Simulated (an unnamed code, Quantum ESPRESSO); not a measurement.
# NaF(001): dielectric constant from slabs in a field, part 7 of 7

How well do thin films like NaF(001), 5 layers screen a field, with the ions clamped and free?

Quantum ESPRESSO 7.5; plane-wave DFT, PBE, GBRV ultrasoft pseudopotentials; geometry by the unnamed code with PAW datasets.

So far. Step 17 (Electrostatic potential, 9 layers): The slope in the vacuum is 0.100 eV/Å for an applied 0.10 V/Å, as it should be. Step 18 (Clamped-ion dielectric constant from the field inside …): ε = 0.1000 / 0.0537 = 1.86.

## (21) SCF with pw.x, 5 layers, with no tefield

Another try, with an input changed as a hurried user might.

Contents of n5.f1.bad.in:

```
&control
  prefix = 'n5.f1.bad'
  outdir = './out'
  pseudo_dir = './pseudo'
  calculation = 'scf'
  tprnfor = .true.
  dipfield = .true.
/
&system
  ibrav = 0
  nat = 10
  ntyp = 2
  ecutwfc = 40
  ecutrho = 200
  occupations = 'fixed'
  edir = 3
  emaxpos = 0.97
  eopreg = 0.04
  eamp = 0.00194469
/
&electrons
  conv_thr = 1e-10
  mixing_beta = 0.5
  electron_maxstep = 50
/
ATOMIC_SPECIES
  Na  22.9898  na_pbe_v1.5.uspp.F.UPF
  F   18.9984  f_pbe_v1.4.uspp.F.UPF
CELL_PARAMETERS angstrom
  3.32340187160000 0.00000000000000 0.00000000000000
  0.00000000000000 3.32340187160000 0.00000000000000
  0.00000000000000 0.00000000000000 25.40000000000000
ATOMIC_POSITIONS crystal
  Na  -0.000000000000 0.000000000000 0.315643956391
  F   0.500000000000 0.500000000000 0.314643257751
  Na  0.500000000000 0.500000000000 0.407349630328
  F   -0.000000000000 0.000000000000 0.407508276429
  Na  0.000000000000 0.000000000000 0.499999995190
  F   0.500000000000 0.500000000000 0.500000004652
  Na  0.500000000000 0.500000000000 0.592650361079
  F   0.000000000000 0.000000000000 0.592491731327
  Na  0.000000000000 0.000000000000 0.684356030873
  F   0.500000000000 0.500000000000 0.685356755981
K_POINTS automatic
  8 8 1 0 0 0
```

The run is started by

```sh
$ OMP_NUM_THREADS=1 mpirun -n 8 pw.x -nk 4 -in n5.f1.bad.in > n5.f1.bad.out
```

The log of the run:

```text
[banner, memory and clock lines left out]
Program PWSCF v.7.5 starts
[citation notice left out]

[...]
Message from routine setup:
[...]
bravais-lattice index     =            0
     lattice parameter (alat)  =       6.2803  a.u.
     unit-cell volume          =    1893.1980 (a.u.)^3
     number of atoms/cell      =           10
     number of atomic types    =            2
     number of electrons       =        80.00
     number of Kohn-Sham states=           40
     kinetic-energy cutoff     =      40.0000  Ry
     charge density cutoff     =     200.0000  Ry
     scf convergence threshold =      1.0E-10
     mixing beta               =       0.5000
     number of iterations used =            8  plain     mixing
     Exchange-correlation=  SLA  PW   PBX  PBC
                           (   1   4   3   4   0   0   0)

[...]
PseudoPot. # 1 for Na read from file:
     ./pseudo/na_pbe_v1.5.uspp.F.UPF
     Pseudo is Ultrasoft, Zval =  9.0
     Generated by new atomic code, or converted to UPF format
     Using radial grid of  819 points,  5 beta functions with:
                l(1) =   0
                l(2) =   0
                l(3) =   1
                l(4) =   1
                l(5) =   2
     Q(r) pseudized with  8 coefficients,  rinner =    1.250   1.250   1.250
                                                       1.250   1.250

     PseudoPot. # 2 for F  read from file:
     ./pseudo/f_pbe_v1.4.uspp.F.UPF
     Pseudo is Ultrasoft, Zval =  7.0
     Generated by new atomic code, or converted to UPF format
     Using radial grid of  799 points,  4 beta functions with:
                l(1) =   0
                l(2) =   0
                l(3) =   1
                l(4) =   1
     Q(r) pseudized with  8 coefficients,  rinner =    0.950   0.950   0.950

     atomic species   valence    mass     pseudopotential
     Na                9.00    22.98980     Na( 1.00)
     F                 7.00    18.99840     F ( 1.00)

     16 Sym. Ops., with inversion, found

[...]
number of k points=    15
[...]
Dense  grid:    90245 G-vectors     FFT dimensions: (  30,  30, 225)

     Smooth grid:    64785 G-vectors     FFT dimensions: (  25,  25, 200)

     Initial potential from superposition of free atoms

     starting charge      79.9685, renormalised to      80.0000

     negative rho (up, down):  5.922E-04 0.000E+00
     Starting wfcs are   45 randomized atomic wfcs

     Self-consistent Calculation

     iteration #  1     ecut=    40.00 Ry     beta= 0.50
     Davidson diagonalization with overlap
     ethr =  1.00E-02,  avg # of iterations =  1.0

     negative rho (up, down):  2.260E-04 0.000E+00

     total energy              =    -720.52751896 Ry
     estimated scf accuracy    <       1.34730277 Ry

     iteration #  2     ecut=    40.00 Ry     beta= 0.50
[...]
negative rho (up, down):  1.151E-04 0.000E+00

[...]
total energy              =    -720.94375293 Ry
     estimated scf accuracy    <       0.32087377 Ry

     iteration #  3     ecut=    40.00 Ry     beta= 0.50
[...]
negative rho (up, down):  1.434E-04 0.000E+00

[...]
total energy              =    -720.98097399 Ry
     estimated scf accuracy    <       0.01806473 Ry

     iteration #  4     ecut=    40.00 Ry     beta= 0.50
[...]
negative rho (up, down):  1.737E-04 0.000E+00

[...]
total energy              =    -720.98320644 Ry
     estimated scf accuracy    <       0.00533132 Ry

     iteration #  5     ecut=    40.00 Ry     beta= 0.50
[...]
negative rho (up, down):  2.018E-04 0.000E+00

[...]
total energy              =    -720.98434761 Ry
     estimated scf accuracy    <       0.00006604 Ry

     iteration #  6     ecut=    40.00 Ry     beta= 0.50
[...]
negative rho (up, down):  2.004E-04 0.000E+00

[...]
total energy              =    -720.98418467 Ry
     estimated scf accuracy    <       0.00037989 Ry

[...]
iteration #  9     ecut=    40.00 Ry     beta= 0.50
[...]
negative rho (up, down):  2.138E-04 0.000E+00

[...]
total energy              =    -720.98432416 Ry
     estimated scf accuracy    <       0.00000012 Ry

     iteration # 10     ecut=    40.00 Ry     beta= 0.50
[...]
negative rho (up, down):  2.141E-04 0.000E+00

[...]
total energy              =    -720.98432420 Ry
     estimated scf accuracy    <          8.5E-10 Ry

     iteration # 11     ecut=    40.00 Ry     beta= 0.50
[...]
negative rho (up, down):  2.145E-04 0.000E+00

[...]
total energy              =    -720.98432421 Ry
     estimated scf accuracy    <          7.8E-09 Ry

     iteration # 12     ecut=    40.00 Ry     beta= 0.50
[...]
negative rho (up, down):  2.148E-04 0.000E+00

[...]
End of self-consistent calculation

          k = 0.0000 0.0000 0.0000 (  8033 PWs)   bands (ev):

   -50.9621 -50.9621 -50.6723 -50.6667 -50.6624 -23.0591 -23.0268 -22.8748
   -22.8420 -22.8420 -22.8420 -22.8420 -22.7830 -22.6823 -22.5895 -22.5895
   -22.5732 -22.5732 -22.5575 -22.5575 -22.4266 -22.2528 -22.1839 -22.0790
   -22.0371  -4.6200  -4.4235  -4.0613  -3.8100  -3.8100  -3.7107  -3.7102
    -3.7102  -3.5565  -3.5565  -3.5102  -3.4072  -3.4072  -3.3938  -3.3938

          k = 0.0000 0.1250 0.0000 (  8085 PWs)   bands (ev):

   -50.9616 -50.9616 -50.6714 -50.6661 -50.6622 -23.0844 -23.0446 -22.9676
   -22.9342 -22.8802 -22.8403 -22.8403 -22.8100 -22.6933 -22.6593 -22.5990
   -22.5866 -22.5716 -22.5715 -22.5570 -22.2672 -22.1523 -22.1093 -22.0177
   -21.9820  -4.5885  -4.4433  -4.1537  -3.9401  -3.8229  -3.8037  -3.7486
    -3.7109  -3.6067  -3.5665  -3.5577  -3.5341  -3.4493  -3.4168  -3.4065

[...]
highest occupied level (ev):    -3.3938

!    total energy              =    -720.98432421 Ry
     estimated scf accuracy    <          7.0E-11 Ry

     The total energy is the sum of the following terms:
     one-electron contribution =   -5299.72539091 Ry
     hartree contribution      =    2671.07602960 Ry
     xc contribution           =    -119.26553410 Ry
     ewald contribution        =    2026.93057120 Ry

     convergence has been achieved in  12 iterations

     Forces acting on atoms (cartesian axes, Ry/au):

     atom    1 type  1   force =     0.00000000    0.00000000   -0.00093881
     atom    2 type  2   force =     0.00000000    0.00000000   -0.00049994
     atom    3 type  1   force =     0.00000000    0.00000000   -0.00005489
     atom    4 type  2   force =     0.00000000    0.00000000   -0.00003547
     atom    5 type  1   force =     0.00000000    0.00000000    0.00000000
     atom    6 type  2   force =     0.00000000    0.00000000    0.00000000
     atom    7 type  1   force =     0.00000000    0.00000000    0.00005489
     atom    8 type  2   force =     0.00000000    0.00000000    0.00003547
     atom    9 type  1   force =     0.00000000    0.00000000    0.00093881
     atom   10 type  2   force =     0.00000000    0.00000000    0.00049994

     Total force =     0.001507     Total SCF correction =     0.000008

[...]
```

Hardware: 8 MPI ranks of Arm Neoverse V2, shared host.

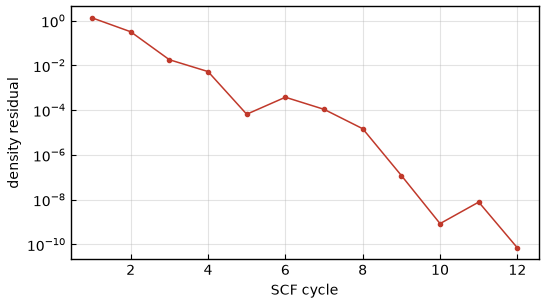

Residual by cycle in this run.

The setting was moved on purpose (tefield left out, which switches off the field and the dipole correction alike), yet the run converged, and its energy lies within 1 meV an atom of the base run's, at the same geometry.

Beside the run it was changed from:

```tsv
quantity	this run	unchanged run	difference
free energy (eV)	-9809.491	-9809.493	0.0018
SCF iterations	12	14
```

The free energy moves by +0.18 meV an atom.

## (22) The arithmetic

A slab of thickness t takes t(1 − 1/ε) off the field's path. Four layers: (10.103 − 5.747) / 9.404 = 0.4632, so ε = 1/(1 − 0.4632) = 1.86.

## (23) Summary of results

| Item | Value |
| --- | --- |
| clamped-ion dielectric constant, 5 layers | 1.86 |
| clamped-ion dielectric constant, 9 layers | 1.86 |
| relaxed-ion value, 5 layers, two rough readings (polarisability, inner slope) | 7.0, 4.5 |
| sheet polarisability, 5 layers | 5.75 Å |
| sheet polarisability, 9 layers | 10.1 Å |

In words: The electronic dielectric constant inside comes to 1.86; with the ions free five layers give only rough readings (PBE, GBRV ultrasoft). Four more layers add 9.40 Å and 4.36 Å of sheet polarisability; 1 − 1/ε = 0.463 then gives ε = 1.86 for the interior, free of the surfaces. With the ions free 4πα/A grows from 5.75 to 10.64 Å. At the thickness that the clamped run implies, 12.41 Å, this is ε = 7.0, with the answer of the surface ions in it; the slope of the inner potential gives 4.5, but that slope is small and hangs on the window of the fit. The cubic lattice constant was set to 4.70 Å, near the PBE value. These functionals tend to put the electronic constant too high, and five layers have little bulk-like interior. Neither relaxed-ion reading is the bulk's static constant.

[Logs are printed without paths, hosts, clocks, repeated set-up lines and the standing remarks that a program may print on its own settings, such as how far it seeks lower states.]

[Hosts, paths, dates, database ids (printed as entryN), source tags and the programs' standing remarks are cut or masked in the printed files.]

[Maps of the electrostatic potential energy from the unnamed code leave out the sawtooth potential of an applied field or a dipole correction, so their vacuum need not be flat; planar profiles and work functions include it.]
